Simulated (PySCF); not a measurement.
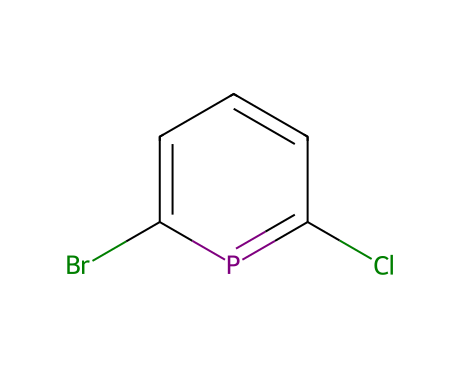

Computed geometry: GFN2-xTB optimisation. No frequency run is at hand to confirm it as a minimum. Method: ωB97X-D/def2-SVPD, gas phase (PySCF 2.14.0). Excitations: vertical, linear response.

Estimate the dipole moment.

Answer. 2.74 D.

Estimate the lowest vertical singlet excitation.

Answer. 4.46 eV.

What is the brightest of the 8 lowest singlets?

Answer. 5.49 eV.

What is the HOMO energy (Kohn–Sham orbital)?

Answer. −9.10 eV.

The geometry is semi-empirical. Around Br, P such bond lengths and angles can be off by a tenth of an ångström or more and by several degrees, and values that hang on the shape move with them.

Timing: the TDDFT wB97X-D/def2-SVPD run behind this (11 atoms in its input) took 1.9 min of wall time on one thread (processor not recorded).
